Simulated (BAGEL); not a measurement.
# A workflow on BGeNH6 (SMILES B[NH][GeH3])

Wanted: a single-point energy (HF/def2-SVP), then a single-point energy (NEVPT2(2,2)/def2-SVP) of BGeNH6. 

Program for the calculation: BAGEL 1.2.2.

2 further runs of the same task are left out: 2 set aside as unsound or not needed.

### Step 1. The structure to begin with

BGeNH6: 9 atoms, total charge 0, spin state singlet. As SMILES, `B[NH][GeH3]`. The B1–N2 distance was set to 1.879 Å, away from the relaxed value.

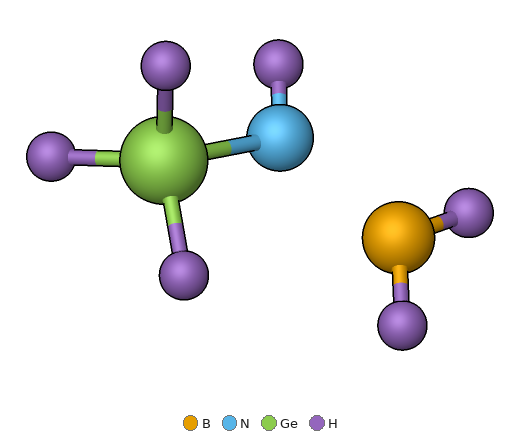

The structure, seen from a chosen angle (boron amber, nitrogen blue, germanium green, hydrogen purple).

### Step 2. A single-point energy at HF/def2-SVP (density fitting with svp-jkfit) (run 1)

The input, input.json:

```json
{ "bagel": [

{
  "title": "molecule",
  "basis": "svp",
  "df_basis": "svp-jkfit",
  "angstrom": true,
  "geometry": [
    { "atom": "B", "xyz": [      -1.171748,       0.609340,      -1.547974 ] },
    { "atom": "N", "xyz": [      -0.023300,       0.687100,      -0.062700 ] },
    { "atom": "Ge", "xyz": [       0.665200,      -0.761400,       0.866600 ] },
    { "atom": "H", "xyz": [      -1.515648,      -0.460860,      -1.966074 ] },
    { "atom": "H", "xyz": [      -1.546848,       1.626840,      -2.059874 ] },
    { "atom": "H", "xyz": [       0.253900,       1.598400,       0.272500 ] },
    { "atom": "H", "xyz": [       2.201600,      -0.714800,       0.804900 ] },
    { "atom": "H", "xyz": [       0.114900,      -2.015200,       0.184600 ] },
    { "atom": "H", "xyz": [       0.217300,      -0.676000,       2.335700 ] }
  ]
},

{
  "title": "hf"
},

{
  "title": "print",
  "file": "orbitals.molden",
  "orbitals": true
}

]}
```

Command:

```sh
$ BAGEL_NUM_THREADS=1 BAGEL input.json > input.out
```

The log of the run:

```text
* using 1 threads per process

  ===============================================================
  ===============================================================

  *** Geometry ***

  { "atom" : "B", "xyz" : [     -2.214283,      1.151486,     -2.925247 ] },
  { "atom" : "N", "xyz" : [     -0.044031,      1.298431,     -0.118486 ] },
  { "atom" : "Ge", "xyz" : [      1.257046,     -1.438837,      1.637637 ] },
  { "atom" : "H", "xyz" : [     -2.864160,     -0.870899,     -3.715341 ] },
  { "atom" : "H", "xyz" : [     -2.923119,      3.074282,     -3.892598 ] },
  { "atom" : "H", "xyz" : [      0.479801,      3.020538,      0.514950 ] },
  { "atom" : "H", "xyz" : [      4.160421,     -1.350776,      1.521041 ] },
  { "atom" : "H", "xyz" : [      0.217130,     -3.808176,      0.348843 ] },
  { "atom" : "H", "xyz" : [      0.410637,     -1.277455,      4.413833 ] },

  Number of auxiliary basis functions:      526

  Since a DF basis is specified, we compute 2- and 3-index integrals:
    o Being stored without compression. Storage requirement is 0.034 GB

  Number of basis functions:       90
  Number of electrons      :       50

    * METHOD: MOLECULE                             0.46

  *** RHF ***

  === Nuclear Repulsion ===
   168.1307290395

      * DIIS with orbital gradients will be used.

  === RHF iteration (svp) ===
      0      -2157.45730392          0.01582851           0.16
      1      -2157.53314509          0.01276780           0.14
      2      -2157.61376099          0.00143971           0.17
      3      -2157.61567903          0.00024725           0.18
      4      -2157.61573999          0.00009254           0.19
      5      -2157.61575407          0.00004228           0.18
      6      -2157.61575720          0.00002186           0.19
      7      -2157.61575811          0.00000539           0.18
      8      -2157.61575817          0.00000113           0.12
      9      -2157.61575818          0.00000059           0.12
     10      -2157.61575818          0.00000017           0.11
     11      -2157.61575818          0.00000004           0.12
     12      -2157.61575818          0.00000001           0.11
     13      -2157.61575818          0.00000001           0.12
    * SCF iteration converged.

    * Permanent dipole moment:
           (    0.185034,    -0.156896,     0.243370) a.u.

    * METHOD: HF                                   2.50

    * METHOD: PRINT                                0.02

  ===============================================================
```

Wall time 3.3 s (1 thread of Intel Xeon Platinum 8259CL at 2.50GHz (Skylake/Cascade Lake), shared host); peak memory 0.15 GiB.

### Step 3. A single-point energy at NEVPT2(2,2)/def2-SVP (density fitting with svp-jkfit) (run 2)

The input, job.json:

```json
{ "bagel" : [

{
  "title" : "molecule",
  "basis" : "svp",
  "df_basis" : "svp-jkfit",
  "angstrom" : "true",
  "geometry" : [
    { "atom" : "B", "xyz" : [      -1.171748,       0.609340,      -1.547974 ] },
    { "atom" : "N", "xyz" : [      -0.023300,       0.687100,      -0.062700 ] },
    { "atom" : "Ge", "xyz" : [       0.665200,      -0.761400,       0.866600 ] },
    { "atom" : "H", "xyz" : [      -1.515648,      -0.460860,      -1.966074 ] },
    { "atom" : "H", "xyz" : [      -1.546848,       1.626840,      -2.059874 ] },
    { "atom" : "H", "xyz" : [       0.253900,       1.598400,       0.272500 ] },
    { "atom" : "H", "xyz" : [       2.201600,      -0.714800,       0.804900 ] },
    { "atom" : "H", "xyz" : [       0.114900,      -2.015200,       0.184600 ] },
    { "atom" : "H", "xyz" : [       0.217300,      -0.676000,       2.335700 ] }
  ]
},

{ "title" : "hf" },

{ "title" : "nevpt2", "nstate" : 1, "nact" : 2, "nclosed" : 24, "active" : [24, 27], "maxiter" : 200, "natocc" : "true", "ncore" : 11 },

{ "title" : "print", "file" : "orbitals.molden", "orbitals" : "true" }

]}
```

Command:

```sh
$ BAGEL_NUM_THREADS=1 BAGEL job.json > job.out
```

The log of the run:

```text
* using 1 threads per process

  ===============================================================
  ===============================================================

  *** Geometry ***

  { "atom" : "B", "xyz" : [     -2.214283,      1.151486,     -2.925247 ] },
  { "atom" : "N", "xyz" : [     -0.044031,      1.298431,     -0.118486 ] },
  { "atom" : "Ge", "xyz" : [      1.257046,     -1.438837,      1.637637 ] },
[... 5 lines of this table left out ...]
  { "atom" : "H", "xyz" : [      0.410637,     -1.277455,      4.413833 ] },

  Number of auxiliary basis functions:      526

  Since a DF basis is specified, we compute 2- and 3-index integrals:
    o Being stored without compression. Storage requirement is 0.034 GB

  Number of basis functions:       90
  Number of electrons      :       50

    * METHOD: MOLECULE                             0.68

  *** RHF ***

[... 11 lines left out ...]
    * SCF iteration converged.
[... 1 line left out ...]
    * Permanent dipole moment:
[... 22 lines left out ...]
      0  0     -2157.61593479     4.28e-05      0.03

      1  0     -2157.61632524     8.31e-05      0.58
[... 31 lines of this table left out ...]
     17  0     -2157.63731822     5.33e-09      0.83

    * Second-order optimization converged. *

     guess   0:   closed 1.                   open ..

  === FCI iteration ===

      0  0     -2157.61512382     8.41e-02      0.00
      1  0     -2157.63725242     3.60e-03      0.00
      2  0 *   -2157.63731822     2.58e-16      0.00

     * ci vector, state   0, <S^2> = 0.0000
       2.     0.9913988335
       .2    -0.1308753332

  === DF-NEVPT2 calculation ===

    * 3-index integral transformation done
    * assembly done

      NEVPT2 correlation energy:   -0.4738573656      0.42

          (+0)     -0.3868267302
          (+0)'    -0.0376925537
          (+1)     -0.0063340788
          (+1)'    -0.0000000000
          (+2)     -0.0003689115
          (-1)     -0.0374414468
          (-1)'     0.0000000000
          (-2)     -0.0051936446

      NEVPT2 total energy:       -2158.1111755832

    * METHOD: NEVPT2                              15.33

    * METHOD: PRINT                                0.02

  ===============================================================
```

Wall time 19 s (1 thread of Intel Xeon Platinum 8259CL at 2.50GHz (Skylake/Cascade Lake), shared host); peak memory 0.15 GiB.

### Step 4. Summary of results

| quantity | value |
| --- | --- |
| run 1, HF/def2-SVP: total energy | -2157.61576 Eh |
| run 1, HF/def2-SVP: dipole moment | 0.87 D |
| run 1, HF/def2-SVP: HOMO energy | -9.91 eV |
| run 1, HF/def2-SVP: LUMO energy | 2.20 eV |
| run 1, HF/def2-SVP: HOMO–LUMO gap | 12.12 eV |
| run 2, NEVPT2(2,2)/def2-SVP: total energy | -2158.11118 Eh |
